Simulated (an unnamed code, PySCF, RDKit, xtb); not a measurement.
# AlSnSiH3F2: a search for the lowest isomer, part 2 of 3

Only the formula AlSnSiH3F2 is given. Aim: find the structure of lowest free energy at 298.15 K, then its properties.

xtb, the unnamed code and PySCF; isolated molecules. The steps go on from the part before.

## (5) A second chance for lost patterns

Some ordinary bonding patterns rearranged or fell apart under GFN2-xTB. Their starts are relaxed at r2SCAN-D4/def2-SVP instead (label ending in r). The first, c091ar:

Input file input.yaml:

```yaml
crystal:
  periodic: [false, false, false]
  atoms:
    - symbol: Al
      position_ang: [2.167374, 0.203857, -2.185775]
    - symbol: F
      position_ang: [-1.426059, -3.638605, 0.091590]
    - symbol: F
      position_ang: [0.193577, -2.418484, -3.455963]
    - symbol: Si
      position_ang: [0.635163, -1.574110, -2.012098]
    - symbol: Sn
      position_ang: [-0.211644, -2.171893, 0.030438]
    - symbol: H
      position_ang: [0.279785, -1.277080, 1.434305]
    - symbol: H
      position_ang: [2.798244, 0.636118, -3.644129]
    - symbol: H
      position_ang: [2.623217, 1.011845, -0.879695]
basis:
  gaussian: {orbitals: def2-SVP}
hamiltonian: {xc: {name: r2SCAN}, dispersion: d4}
scf: {lower_state_search: off}
relax: {f_tol: 0.01}
output: {orbitals: {seedname: orbitals}}
```

On the command line:

```sh
$ dft run input.yaml --threads 2 --pin off --max-ram 4350MiB --events-out events.jsonl --progress --plain --runs-dir runs
```

What it wrote, cut to the lines that bear on the results:

```text
Warning: RAYON_NUM_THREADS=2 ignored (pool sized by the plan → 2); use --threads N
[...]
Functional definition: r2SCAN
  name "r2SCAN"
[...]
1150 factors; their error is unknown
[...]
mean field -25777.79703001 eV, -947.3165680343 hartree, gradient 1.7e-6 eV, S^2 0.000000; 0 other end points of the search recorded, 0 dependent functions left out
[...]
reference -25777.79704349 eV, -947.3165685299 hartree; 35, 35 occupied and 70, 70 virtual orbitals, 1150 factors
[...]
Atom 4 at     0.075943    -1.817023    -0.246142 Å, force    -0.000928    -0.000475     0.000166 eV/Å
Atom 5 at    -0.006592    -1.173675     1.352286 Å, force     0.000570    -0.001325     0.001271 eV/Å
Atom 6 at     3.344396    -0.446748    -2.864232 Å, force     0.002738     0.000575    -0.000234 eV/Å
Atom 7 at     2.053043     1.036009    -0.875876 Å, force    -0.001934     0.001228     0.001057 eV/Å
Dipole moment:    -0.040140     0.474953     0.115897 e Å
Checks for a lower state left out: stability, starts, cluster_reference, orbital_swaps, neighbouring_geometries, increment
```

Run time: 38 s. Hardware: 2 threads of Intel Xeon 6975P-C (Granite Rapids), shared host.

Energies at r2SCAN-D4/def2-SVP after that relaxation, from the lowest structure of the screen (which was not relaxed at this level):

| label | SMILES | spin | energy (kcal/mol) |
| --- | --- | --- | --- |
| c091ar | [F][Si]1[AlH2][SnH]1[F] ‡ | singlet | 70.7 |
| c161ar | [F][Al]1[SnH2][Si@@H]1F | singlet | 33.4 |
| c273ar | [F][Al]1[SiH2][Sn@@H]1[F] | singlet | 46.9 |
| c279ar | F[Si@@H]1[AlH][Sn@@H]1[F] | singlet | 64.8 |

‡ marks the bonded skeleton alone, with all bonds drawn single: no Lewis structure was assigned that passes a check against the bond lengths.

## (6) Third filter: density-functional geometries

6 candidates are relaxed at r2SCAN-D4/def2-SVP (chosen among the lowest in one piece). The first, c003a:

Input file input.yaml:

```yaml
crystal:
  periodic: [false, false, false]
  atoms:
    - {symbol: Al, position_ang: [-2.608340, -0.056299, 0.283942]}
    - {symbol: F, position_ang: [-3.732219, 0.204995, 1.485772]}
    - {symbol: F, position_ang: [-2.399077, -1.660520, -0.115087]}
    - {symbol: Si, position_ang: [0.706848, 1.782998, 0.753806]}
    - {symbol: Sn, position_ang: [-1.287340, 1.901593, -0.929025]}
    - {symbol: H, position_ang: [1.958727, 1.523698, 0.010129]}
    - {symbol: H, position_ang: [0.918502, 3.114622, 1.360788]}
    - {symbol: H, position_ang: [0.755192, 0.847441, 1.886725]}
basis:
  gaussian:
    orbitals: def2-SVP
hamiltonian:
  xc: {name: r2SCAN}
  dispersion: d4
scf:
  lower_state_search: off
relax:
  f_tol: 0.003
```

On the command line:

```sh
$ dft run input.yaml --threads 2 --pin off --max-ram 4350MiB --events-out events.jsonl --progress --plain --runs-dir runs
```

What it wrote, cut to the lines that bear on the results:

```text
Warning: RAYON_NUM_THREADS=2 ignored (pool sized by the plan → 2); use --threads N
[...]
Functional definition: r2SCAN
  name "r2SCAN"
[...]
1150 factors; their error is unknown
[...]
mean field -25781.77628367 eV, -947.4628029091 hartree, gradient 6.5e-6 eV, S^2 0.000000; 0 other end points of the search recorded, 0 dependent functions left out
[...]
reference -25781.77629700 eV, -947.4628033993 hartree; 35, 35 occupied and 70, 70 virtual orbitals, 1150 factors
[...]
Atom 4 at    -1.497949     2.306230    -0.886600 Å, force    -0.000875    -0.000129    -0.000417 eV/Å
Atom 5 at     1.310305     0.803947     0.072947 Å, force     0.000326    -0.000401    -0.000413 eV/Å
Atom 6 at     1.366184     3.001529     1.093259 Å, force     0.000675     0.000589     0.000338 eV/Å
Atom 7 at     0.130571     1.205603     2.136591 Å, force    -0.000123    -0.000005     0.000230 eV/Å
Dipole moment:     0.072006     0.534742    -0.318700 e Å
Checks for a lower state left out: stability, starts, cluster_reference, orbital_swaps, neighbouring_geometries, increment
```

Run time: 58 s. Hardware: 2 threads of Intel Xeon 6975P-C (Granite Rapids), shared host.

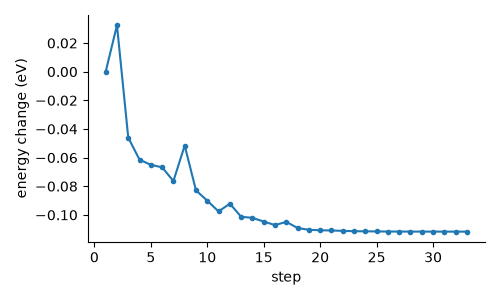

Energy along the run, all evaluated steps.

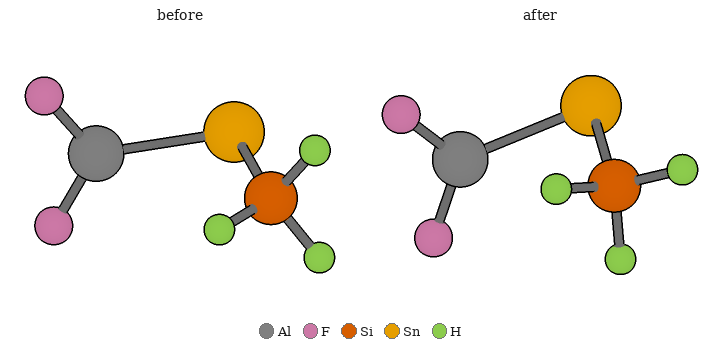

Before and after, at one scale.

After the run. Bond lengths: Al1–F2 1.669 Å, Al1–F3 1.668 Å, Al1–Sn5 2.694 Å, Si4–Sn5 2.660 Å, Si4–H6 1.504 Å, Si4–H7 1.496 Å, Si4–H8 1.501 Å. Angles: F2–Al1–F3 116.3°, F2–Al1–Sn5 120.7°, F3–Al1–Sn5 123.0°, Al1–Sn5–Si4 78.6°, Sn5–Si4–H6 102.4°, Sn5–Si4–H7 114.4°, Sn5–Si4–H8 117.4°, H6–Si4–H7 107.7°, H6–Si4–H8 106.7°, H7–Si4–H8 107.5°.

## (7) The relaxed candidates

| label | spin | r2SCAN-D4/def2-SVP (kcal/mol) | r2SCAN-D4/def2-SVP, relaxed (kcal/mol) | time | note |
| --- | --- | --- | --- | --- | --- |
| c077a | singlet | 4.0 | 0.0 | 48 s | H-bridged |
| c051a | singlet | 11.3 | 0.0 | 1.9 min | same minimum as c077a |
| c273a | singlet | 10.8 | 0.0 | 2.2 min | same minimum as c077a |
| c389a | singlet | 13.8 | 0.0 | 75 s | same minimum as c077a |
| c295a | singlet | 0.4 | 5.4 | 47 s | same minimum as c003a |
| c003a | singlet | 0.0 | 5.4 | 58 s |  |

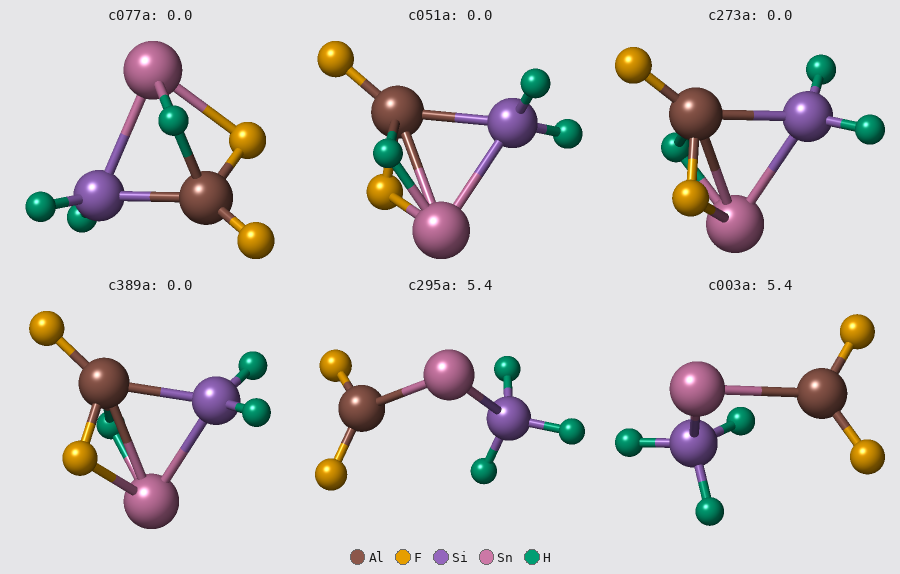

The relaxed structures, with energies at r2SCAN-D4/def2-SVP in kcal/mol.

## (8) Are they minima? Harmonic frequencies

The lowest few in one piece go on as finalists. Harmonic vibrations at r2SCAN-D4/def2-SVP test each finalist and give the zero-point energy and the thermal terms. The first, c077a:

Input file input.yaml:

```yaml
basis:
  gaussian:
    orbitals: def2-SVP
crystal:
  periodic: [false, false, false]
  atoms:
    - {symbol: Al, position_ang: [-1.720151, 0.380441, 0.436321]}
    - {symbol: F, position_ang: [-1.808927, 0.412827, 2.192741]}
    - {symbol: F, position_ang: [-3.063800, -0.226336, -0.333070]}
    - {symbol: Si, position_ang: [0.599975, 0.845497, 0.231948]}
    - {symbol: Sn, position_ang: [-0.643199, 2.453896, 2.041424]}
    - {symbol: H, position_ang: [0.959544, 1.605065, -1.007889]}
    - {symbol: H, position_ang: [1.749920, 0.020011, 0.708476]}
    - {symbol: H, position_ang: [-1.869600, 2.245989, 0.554425]}
hamiltonian:
  xc: r2scan
  dispersion: d4
scf:
  lower_state_search: off
phonons: {}
```

On the command line:

```sh
$ dft run input.yaml --threads 2 --pin off --max-ram 4350MiB --events-out events.jsonl --progress --plain --runs-dir runs
```

What it wrote, cut to the lines that bear on the results:

```text
Warning: RAYON_NUM_THREADS=2 ignored (pool sized by the plan → 2); use --threads N
Functional definition: r2SCAN
  name "r2SCAN"
[...]
1150 factors; their error is unknown
[...]
mean field -25782.12140082 eV, -947.4754857307 hartree, gradient 5.3e-7 eV, S^2 0.000000; 0 other end points of the search recorded, 0 dependent functions left out
[...]
reference -25782.12141388 eV, -947.4754862106 hartree; 35, 35 occupied and 70, 70 virtual orbitals, 1150 factors
[...]
Atom 6 at     1.749920     0.020011     0.708476 Å, force    -0.000332    -0.000742    -0.000858 eV/Å
Atom 7 at    -1.869600     2.245989     0.554425 Å, force    -0.001423     0.000847     0.001032 eV/Å
Dipole moment:     0.356760     0.428154     0.242870 e Å
Vibrations: 116.10 147.97 171.26 219.89 237.05 287.66 367.94 402.14 477.04 517.45 646.24 728.46 878.78 908.13 1029.22 1306.36 2192.36 2221.05 cm⁻¹, zero-point energy 0.796914 eV
Checks for a lower state left out: stability, starts, cluster_reference, orbital_swaps, neighbouring_geometries, increment
```

Run time: 66 s. Hardware: 2 threads of Intel Xeon 6975P-C (Granite Rapids), shared host.

## (9) Thermal terms of the finalists

At 298.15 K and 1 atm, ideal gas, rigid rotor and harmonic oscillator:

| label | SMILES | spin | point group | lowest mode (cm⁻¹) | zero-point (kcal/mol) | G − E (kcal/mol) |
| --- | --- | --- | --- | --- | --- | --- |
| c077a | [F][Al]12[H][Sn]([F]1)[SiH2]2 ‡ | singlet | C1 | 116 | 18.4 | -3.2 |
| c003a | [F][Al]([F])[Sn][SiH3] | singlet | C1 | 38 | 18.4 | -5.6 |

Chiral structures get −RT ln 2 for their mirror image.

‡ marks the bonded skeleton alone, with all bonds drawn single: no Lewis structure was assigned that passes a check against the bond lengths.

## (10) Energies at the top level

Each finalist gets a single point at CCSD(T)/def2-SVP + MP2/def2-TZVPP - MP2/def2-SVP.

c077a, CCSD(T)/def2-SVP:

input.yaml, as its differences from that of step 8:

```diff
@@ -1,4 +1 @@
-basis:
-  gaussian:
-    orbitals: def2-SVP
 crystal:
@@ -14,7 +11,7 @@
     - {symbol: H, position_ang: [-1.869600, 2.245989, 0.554425]}
-hamiltonian:
-  xc: r2scan
-  dispersion: d4
-scf:
-  lower_state_search: off
-phonons: {}
+basis:
+  gaussian:
+    orbitals: def2-SVP
+correlation:
+  method: ccsd_t
+  frozen_orbitals: {F: 1, Si: 5, Al: 5, Sn: 4, H: 0}
```

On the command line:

```sh
$ dft run input.yaml --threads 2 --pin off --max-ram 4350MiB --events-out events.jsonl --progress --plain --runs-dir runs
```

What it wrote, cut to the lines that bear on the results:

```text
Warning: RAYON_NUM_THREADS=2 ignored (pool sized by the plan → 2); use --threads N
Functional definition: HF
  name "HF"
[...]
1074 factors; integrals over basis functions are off by at most 1.2e-3 eV
[...]
mean field -25704.62348940 eV, -944.6274900158 hartree, gradient 6.9e-6 eV, S^2 0.000000; 0 other end points of the search recorded, 0 dependent functions left out
16 core orbitals not correlated: weight in the atoms' cores, before any rotation towards them, 1.000 or more for the frozen orbitals, at most 0.000 for the correlated occupied ones
reference -25704.62348940 eV, -944.6274900158 hartree; 19, 19 occupied and 70, 70 virtual orbitals, 1074 factors
second order -17.10158109 eV of doubles, -0.00000000 eV of singles
cycle   1  -17.62228921 eV  change   -5.2e-1 eV  update   1.2e-1
[...]
cycle  11  -18.24420178 eV  change    2.8e-5 eV  update   3.2e-5
perturbative correction -0.43162068 eV, -0.0158617673 hartree
Total energy: -25723.29931185 eV, -945.3138138321 hartree
```

Wall time 7.8 s (2 threads of Intel Xeon 6975P-C (Granite Rapids), shared host).

## (11) c077a at MP2/def2-TZVPP

input.yaml, as its differences from that of step 10:

```diff
@@ -13,5 +13,5 @@
   gaussian:
-    orbitals: def2-SVP
+    orbitals: def2-TZVPP
 correlation:
-  method: ccsd_t
+  method: mp2
   frozen_orbitals: {F: 1, Si: 5, Al: 5, Sn: 4, H: 0}
```

On the command line:

```sh
$ dft run input.yaml --threads 2 --pin off --max-ram 4350MiB --events-out events.jsonl --progress --plain --runs-dir runs
```

What it wrote, cut to the lines that bear on the results:

```text
Warning: RAYON_NUM_THREADS=2 ignored (pool sized by the plan → 2); use --threads N
Functional definition: HF
  name "HF"
[...]
1616 factors; integrals over basis functions are off by at most 1.3e-3 eV
[...]
mean field -25716.81767669 eV, -945.0756181333 hartree, gradient 3.4e-6 eV, S^2 0.000000; 0 other end points of the search recorded, 0 dependent functions left out
16 core orbitals not correlated: weight in the atoms' cores, before any rotation towards them, 1.000 or more for the frozen orbitals, at most 0.000 for the correlated occupied ones
reference -25716.81767669 eV, -945.0756181333 hartree; 19, 19 occupied and 203, 203 virtual orbitals, 1616 factors
second order -27.66298207 eV of doubles, -0.00000000 eV of singles
Total energy: -25744.48065876 eV, -946.0922139735 hartree
```

It took 6 s on 2 threads of Intel Xeon 6975P-C (Granite Rapids), shared host; peak memory 0.65 GiB.

## (12) c003a at CCSD(T)/def2-SVP

Input file input.yaml:

```yaml
crystal:
  periodic: [false, false, false]
  atoms:
    - {symbol: Al, position_ang: [-2.314277, 0.001999, 0.244856]}
    - {symbol: F, position_ang: [-3.329253, 0.016254, 1.569654]}
    - {symbol: F, position_ang: [-1.841506, -1.498957, -0.309122]}
    - {symbol: Si, position_ang: [0.488218, 1.821920, 0.815465]}
    - {symbol: Sn, position_ang: [-1.497949, 2.306230, -0.886600]}
    - {symbol: H, position_ang: [1.310305, 0.803947, 0.072947]}
    - {symbol: H, position_ang: [1.366184, 3.001529, 1.093259]}
    - {symbol: H, position_ang: [0.130571, 1.205603, 2.136591]}
basis:
  gaussian:
    orbitals: def2-SVP
correlation:
  method: ccsd_t
  frozen_orbitals: {F: 1, Si: 5, Al: 5, Sn: 4, H: 0}
```

On the command line:

```sh
$ dft run input.yaml --threads 2 --pin off --max-ram 4350MiB --events-out events.jsonl --progress --plain --runs-dir runs
```

What it wrote, cut to the lines that bear on the results:

```text
Warning: RAYON_NUM_THREADS=2 ignored (pool sized by the plan → 2); use --threads N
Functional definition: HF
  name "HF"
[...]
1075 factors; integrals over basis functions are off by at most 1.0e-3 eV
[...]
mean field -25704.87859458 eV, -944.6368649583 hartree, gradient 4.5e-6 eV, S^2 0.000000; 0 other end points of the search recorded, 0 dependent functions left out; unrestricted orbitals would lower it
16 core orbitals not correlated: weight in the atoms' cores, before any rotation towards them, 1.000 or more for the frozen orbitals, at most 0.000 for the correlated occupied ones
reference -25704.87859458 eV, -944.6368649583 hartree; 19, 19 occupied and 70, 70 virtual orbitals, 1075 factors
second order -16.84753753 eV of doubles, -0.00000000 eV of singles
cycle   1  -17.40074504 eV  change   -5.5e-1 eV  update   1.2e-1
[...]
cycle  10  -18.01761107 eV  change   -4.6e-5 eV  update   2.4e-5
perturbative correction -0.38639951 eV, -0.0141999199 hartree
Total energy: -25723.28260516 eV, -945.3131998723 hartree
```

Run time: 9 s. Hardware: 2 threads of Intel Xeon 6975P-C (Granite Rapids), shared host.

For c003a the log finds that unrestricted Hartree-Fock orbitals lie lower, a sign to watch the closed-shell reference there.

(Continued in part 3 of 3.)
